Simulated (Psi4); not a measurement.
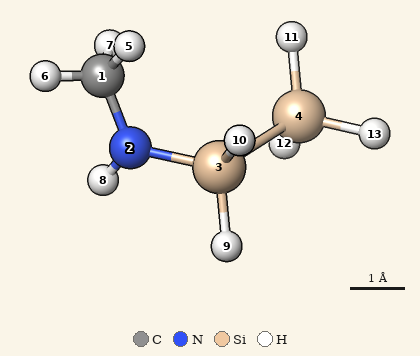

Figure 1. The structure as given in the input (ball-and-stick view, seen at a tilt; atoms are numbered from 1 in the order of the input).

# Single-point calculation of CH9NSi2

CH9NSi2, SMILES CN[SiH2][SiH3], computed with HF/def2-SVPD, RHF (Psi4 1.11).

The geometry comes from this level: PBE0-D4/def2-TZVP.

## The program's output
```
Psi4 1.11 release

   => Loading Basis Set <=

    Name: DEF2-SVPD
    Role: ORBITAL
    Keyword: BASIS

         ---------------------------------------------------------
                                   SCF
                              RHF Reference
                        1 Threads,   1525 MiB Core
         ---------------------------------------------------------

  ==> Geometry <==

    Molecular point group: c1
    Full point group: C1

    Geometry (in Angstrom), charge = 0, multiplicity = 1:

       Center              X                  Y                   Z               Mass
    ------------   -----------------  -----------------  -----------------  -----------------
         C           -0.645003812398     1.987702761099    -1.070780800482    12.000000000000
         N           -0.847003812398     1.353202761099     0.214519199518    14.003074004430
         SI           0.248396187602     0.190202761099     0.856619199518    27.976926534650
         SI           0.474196187602    -1.783297238901    -0.407380800482    27.976926534650
         H            0.420396187602     2.186102761099    -1.215780800482     1.007825032230
         H           -1.157803812398     2.952602761099    -1.111480800482     1.007825032230
         H           -0.985803812398     1.385202761099    -1.923380800482     1.007825032230
         H           -1.817303812398     1.264102761099     0.472019199518     1.007825032230
         H           -0.238103812398    -0.164497238901     2.218119199518     1.007825032230
         H            1.597996187602     0.817602761099     0.952319199518     1.007825032230
         H            0.912196187602    -1.475897238901    -1.798680800482     1.007825032230
         H           -0.823903812398    -2.510797238901    -0.492580800482     1.007825032230
         H            1.481896187602    -2.699697238901     0.197719199518     1.007825032230

  Running in c1 symmetry.

  Rotational constants: A =      0.24132  B =      0.07304  C =      0.06135 [cm^-1]
  Rotational constants: A =   7234.71358  B =   2189.62864  C =   1839.24762 [MHz]
  Nuclear repulsion =  219.598463426535289

  Charge       = 0
  Multiplicity = 1
  Electrons    = 50
  Nalpha       = 25
  Nbeta        = 25

  ==> Algorithm <==

  SCF Algorithm Type is DF.
  DIIS enabled.
  MOM disabled.
  Fractional occupation disabled.
  Guess Type is SAD.
  Energy threshold   = 1.00e-06
  Density threshold  = 1.00e-06
  Integral threshold = 1.00e-12

  ==> Primary Basis <==

  Basis Set: DEF2-SVPD
    Blend: DEF2-SVPD
    Number of shells: 72
    Number of basis functions: 160
    Number of Cartesian functions: 168
    Spherical Harmonics?: true
    Max angular momentum: 2

   => Loading Basis Set <=

    Name: (DEF2-SVPD AUX)
    Role: JKFIT
    Keyword: DF_BASIS_SCF

  ==> Integral Setup <==

  DFHelper Memory: AOs need 0.114 GiB; user supplied 1.118 GiB.
  SCF_SUBTYPE=INCORE selected. In-core MEM_DF algorithm will be used.
  Using in-core AOs.

  ==> MemDFJK: Density-Fitted J/K Matrices <==

    J tasked:                   Yes
    K tasked:                   Yes
    wK tasked:                   No
    Memory [MiB]:              1144
    Algorithm:                 Core
    Schwarz Cutoff:           1E-12
    Mask sparsity (%):       1.8750
    Fitting Condition:        1E-10

   => Auxiliary Basis Set <=

  Basis Set: (DEF2-SVPD AUX)
    Blend: DEF2-UNIVERSAL-JKFIT
    Number of shells: 180
    Number of basis functions: 570
    Number of Cartesian functions: 672
    Spherical Harmonics?: true
    Max angular momentum: 4

  Minimum eigenvalue in the overlap matrix is 1.7544272424E-04.
  Reciprocal condition number of the overlap matrix is 1.8083129238E-05.
    Using symmetric orthogonalization.

  ==> Pre-Iterations <==

  SCF Guess: Superposition of Atomic Densities via on-the-fly atomic UHF (no occupation information).

   -------------------------
    Irrep   Nso     Nmo
   -------------------------
     A        160     160
   -------------------------
    Total     160     160
   -------------------------

  ==> Iterations <==

                           Total Energy        Delta E     RMS |[F,P]|

   @DF-RHF iter SAD:  -674.36877874211473   -6.74369e+02   0.00000e+00
   @DF-RHF iter   1:  -675.07068345550829   -7.01905e-01   2.47380e-03 DIIS/ADIIS
   @DF-RHF iter   2:  -675.15828447789227   -8.76010e-02   1.31930e-03 DIIS/ADIIS
   @DF-RHF iter   3:  -675.18061538838731   -2.23309e-02   3.01203e-04 DIIS/ADIIS
   @DF-RHF iter   4:  -675.18310447922761   -2.48909e-03   5.98478e-05 DIIS
   @DF-RHF iter   5:  -675.18320750579187   -1.03027e-04   1.70284e-05 DIIS
   @DF-RHF iter   6:  -675.18321637891643   -8.87312e-06   4.73444e-06 DIIS
   @DF-RHF iter   7:  -675.18321730782247   -9.28906e-07   1.41796e-06 DIIS
   @DF-RHF iter   8:  -675.18321737257133   -6.47489e-08   5.38832e-07 DIIS
  Energy and wave function converged.

  ==> Post-Iterations <==

    Orbital Energies [Eh]
    ---------------------

    Doubly Occupied:

       1A    -68.765375     2A    -68.744485     3A    -15.542587
       4A    -11.263761     5A     -6.130601     6A     -6.114912
       7A     -4.241492     8A     -4.241233     9A     -4.240788
      10A     -4.225044    11A     -4.225033    12A     -4.224825
      13A     -1.163791    14A     -0.899145    15A     -0.746549
      16A     -0.688970    17A     -0.636506    18A     -0.599387
      19A     -0.566216    20A     -0.506026    21A     -0.489698
      22A     -0.476101    23A     -0.463225    24A     -0.434482
      25A     -0.351903

    Virtual:

      26A      0.090085    27A      0.099419    28A      0.114606
      29A      0.124752    30A      0.133450    31A      0.141830
      32A      0.156774    33A      0.157796    34A      0.167706
      35A      0.195289    36A      0.200052    37A      0.205615
      38A      0.219081    39A      0.223448    40A      0.231287
      41A      0.239275    42A      0.250095    43A      0.256625
      44A      0.272591    45A      0.299558    46A      0.303426
      47A      0.319165    48A      0.325485    49A      0.333944
      50A      0.342918    51A      0.348117    52A      0.352170
      53A      0.367635    54A      0.373256    55A      0.389799
      56A      0.390548    57A      0.411401    58A      0.415379
      59A      0.421966    60A      0.427127    61A      0.435360
      62A      0.454188    63A      0.457901    64A      0.462909
      65A      0.472032    66A      0.481066    67A      0.490304
      68A      0.495283    69A      0.509601    70A      0.516234
      71A      0.528625    72A      0.531053    73A      0.537548
      74A      0.561001    75A      0.566326    76A      0.568579
      77A      0.585247    78A      0.588172    79A      0.600044
      80A      0.612172    81A      0.619024    82A      0.641797
      83A      0.648374    84A      0.653567    85A      0.674735
      86A      0.681938    87A      0.727094    88A      0.755436
      89A      0.767498    90A      0.793094    91A      0.838199
      92A      0.850341    93A      0.860375    94A      0.870963
      95A      0.881814    96A      0.926679    97A      0.955099
      98A      0.985391    99A      0.989246   100A      0.998274
     101A      1.017911   102A      1.034117   103A      1.060921
     104A      1.082277   105A      1.126597   106A      1.142692
     107A      1.186847   108A      1.191918   109A      1.216662
     110A      1.243975   111A      1.265638   112A      1.296242
     113A      1.318163   114A      1.334113   115A      1.352001
     116A      1.389006   117A      1.401948   118A      1.426128
     119A      1.524291   120A      1.629980   121A      1.715617
     122A      1.796723   123A      1.827225   124A      1.863903
     125A      1.891359   126A      1.932740   127A      1.951267
     128A      1.974535   129A      1.982863   130A      1.998471
     131A      2.068391   132A      2.098813   133A      2.125995
     134A      2.140748   135A      2.169399   136A      2.179765
     137A      2.187743   138A      2.231385   139A      2.256445
     140A      2.271671   141A      2.323062   142A      2.345470
     143A      2.396395   144A      2.427307   145A      2.509642
     146A      2.554727   147A      2.562103   148A      2.566122
     149A      2.599105   150A      2.649581   151A      2.761931
     152A      2.817218   153A      2.987416   154A      3.043649
     155A      3.113026   156A      3.192227   157A      3.414931
     158A      3.455756   159A      3.483894   160A      3.818590

    Final Occupation by Irrep:
              A
    DOCC [    25 ]
    NA   [    25 ]
    NB   [    25 ]

  @DF-RHF Final Energy:  -675.18321737257133

   => Energetics <=

    Nuclear Repulsion Energy =            219.5984634265352895
    One-Electron Energy =               -1369.5991403317393633
    Two-Electron Energy =                 474.8174595326326539
    Total Energy =                       -675.1832173725713346

Computation Completed

Properties will be evaluated at   0.000000,   0.000000,   0.000000 [a0]

Properties computed using the SCF density matrix

 Multipole Moments:

 ------------------------------------------------------------------------------------
     Multipole            Electronic (a.u.)      Nuclear  (a.u.)        Total (a.u.)
 ------------------------------------------------------------------------------------

 L = 1.  Multiply by 2.5417464519 to convert [e a0] to [Debye]
 Dipole X            :          0.1777329           -0.5540500           -0.3763171
 Dipole Y            :         -1.3588133            1.6063391            0.2475258
 Dipole Z            :          2.3322704           -2.5236159           -0.1913455
 Magnitude           :                                                    0.4893840

 ------------------------------------------------------------------------------------

	total time  =          2 seconds =       0.03 minutes

  Variable Map:
  ----------------------------------------------------------------------------
  "CURRENT ENERGY"           =>    -675.183217372571
  "CURRENT REFERENCE ENERGY" =>    -675.183217372571
  "DD SOLVATION ENERGY"      =>       0.000000000000
  "HF KINETIC ENERGY"        =>     674.293374075092
  "HF POTENTIAL ENERGY"      =>   -1349.476591447664
  "HF TOTAL ENERGY"          =>    -675.183217372571
  "HF VIRIAL RATIO"          =>       2.001319667865
  "NUCLEAR REPULSION ENERGY" =>     219.598463426535
  "ONE-ELECTRON ENERGY"      =>   -1369.599140331739
  "PCM POLARIZATION ENERGY"  =>       0.000000000000
  "PE ENERGY"                =>       0.000000000000
  "SCF ITERATION ENERGY"     =>    -675.183217372571
  "SCF ITERATIONS"           =>       8.000000000000
  "SCF TOTAL ENERGY"         =>    -675.183217372571
  "TWO-ELECTRON ENERGY"      =>     474.817459532633

  Array Variable Map:
  ----------------------------------------------------------------------------
  "CURRENT DIPOLE"           =>      -0.376317114498 ... -0.191345458992 1 by 3
  "SCF DIPOLE"               =>      -0.376317114498 ... -0.191345458992 1 by 3
  "SCF TOTAL ENERGIES"       =>    -674.368778742115 ... -675.183217372571 1 by 9

    Psi4 run time: 0:00:01.86
```

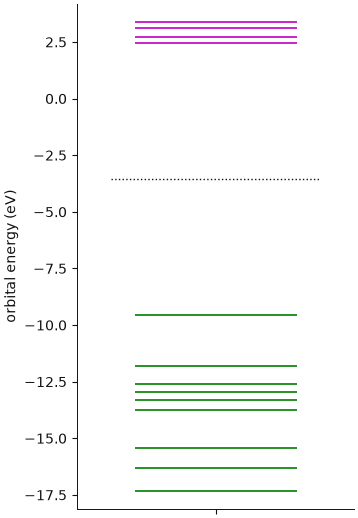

Figure 2. Orbital energies near the frontier; the dotted line parts filled from empty levels, and levels within 0.02 eV of each other stand side by side. Highest filled −9.58 eV, lowest empty 2.45 eV, 12.03 eV apart.

This output came from the following input.

## The input (job.in)
```
memory 1600 MB

molecule {
  0 1
  C     -0.537300     1.715600    -0.830500
  N     -0.739300     1.081100     0.454800
  Si     0.356100    -0.081900     1.096900
  Si     0.581900    -2.055400    -0.167100
  H      0.528100     1.914000    -0.975500
  H     -1.050100     2.680500    -0.871200
  H     -0.878100     1.113100    -1.683100
  H     -1.709600     0.992000     0.712300
  H     -0.130400    -0.436600     2.458400
  H      1.705700     0.545500     1.192600
  H      1.019900    -1.748000    -1.558400
  H     -0.716200    -2.782900    -0.252300
  H      1.589600    -2.971800     0.438000
  units angstrom
  symmetry c1
}

set {
  basis         def2-SVPD
  scf_type      df
  diis_max_vecs 4
}

e = energy("hf")
print_variables()
```

Command:
```bash
psi4 -i job.in -o job.out -n 1
```

## Key numbers

```json
{"quantity": "outcome", "value": "converged"}
{"quantity": "total energy", "value": "−675.183217 hartree"}
{"quantity": "basis functions", "value": "160"}
{"quantity": "HOMO", "value": "−9.58 eV"}
{"quantity": "LUMO", "value": "2.45 eV"}
{"quantity": "dipole moment", "value": "1.24 D"}
{"quantity": "hardware", "value": "1 thread of AMD EPYC (Zen 5), 64 GiB of memory available, shared host"}
{"quantity": "wall time", "value": "2.7 s"}
{"quantity": "peak memory", "value": "0.32 GiB"}
```
